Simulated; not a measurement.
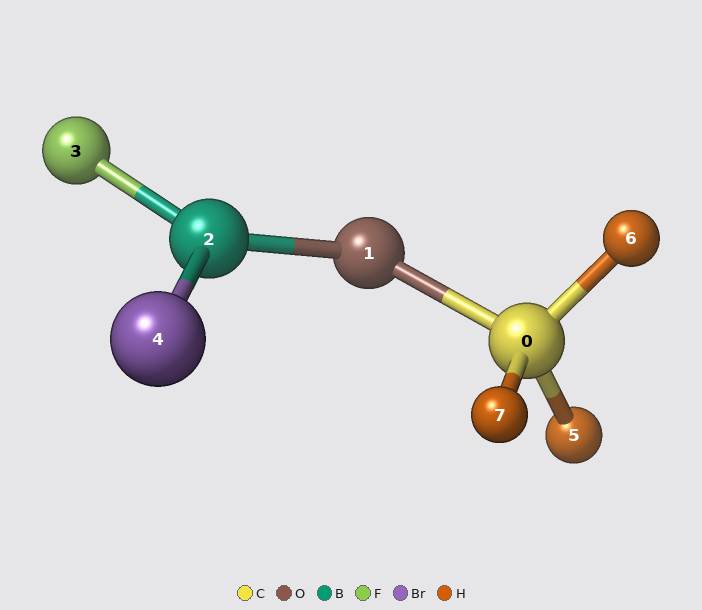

The structure as it stands in the input. Atoms are numbered from 0, in the order of the input.

Input file:

```yaml
crystal:
  periodic: [false, false, false]
  atoms:
    - {symbol: C, position_ang: [-0.908005, -0.549786, -0.367364]}
    - {symbol: O, position_ang: [0.287188, -0.586957, 0.387822]}
    - {symbol: B, position_ang: [1.161314, 0.402846, 0.547718]}
    - {symbol: F, position_ang: [2.224690, 0.189634, 1.297409]}
    - {symbol: Br, position_ang: [0.980392, 2.151613, -0.251980]}
    - {symbol: H, position_ang: [-0.908093, -1.405657, -1.042606]}
    - {symbol: H, position_ang: [-1.754587, -0.632568, 0.315553]}
    - {symbol: H, position_ang: [-0.990702, 0.373777, -0.942352]}
basis:
  gaussian: {orbitals: def2-SVP}
hamiltonian: {xc: {name: BLYP}, dispersion: d4}
md: {timestep: 0.5 fs, n_steps: 30, ensemble: nvt_langevin, temperature: 500, initial_velocities: maxwell_boltzmann, friction: 0.01, seed: 951}
```

Command:

```sh
dft run in.yaml --threads 4 --pin off --events-out ev --progress --plain --max-ram 10444MiB
```

What the program printed (its end):

```
mean field -76561.66952378 eV, -2813.5894596354 hartree, gradient 1.2e-5 eV, S^2 0.000000; 1 other end points of the search recorded, 0 dependent functions left out
the calculation of the forces begins
reference -76561.66982469 eV, -2813.5894706938 hartree; 33, 33 occupied and 70, 70 virtual orbitals, 1122 factors
md step    30: t =    15.00 fs  T =   245.0 K  F+E_penalty+E_count = -76562.03051982 eV  E_kin = 0.253340 eV  (29 SCF iters, 3 dispersion substeps)
Total energy: -76562.03082074 eV, -2813.6027370538 hartree
Atom 0 at    -0.865687    -0.526255    -0.408402 Å, force    -1.959523    -0.291201    -0.401894 eV/Å
Atom 1 at     0.271458    -0.585320     0.400471 Å, force     0.876800     0.084291     0.180871 eV/Å
Atom 2 at     1.177097     0.420177     0.535430 Å, force    -2.236296    -0.854399    -0.766532 eV/Å
Atom 3 at     2.167484     0.219579     1.310759 Å, force     2.468967    -0.563483     1.778590 eV/Å
Atom 4 at     0.987231     2.128643    -0.237376 Å, force    -0.089297     1.360842    -0.708155 eV/Å
Atom 5 at    -0.806045    -1.301778    -1.255946 Å, force     0.007117     0.877938     0.735021 eV/Å
Atom 6 at    -1.789245    -0.806042     0.239541 Å, force     1.028324     0.337733    -0.823553 eV/Å
Atom 7 at    -1.010597     0.531004    -0.803616 Å, force    -0.096092    -0.951723     0.005652 eV/Å
Dipole moment:    -0.299088    -0.066109    -0.197733 e Å
```

The run converged.

Run time: the run behind this (8 atoms in its input) needed 29 s (wall time) on 4 threads of Arm Neoverse V1. The host was shared with other jobs. The program was a development build.
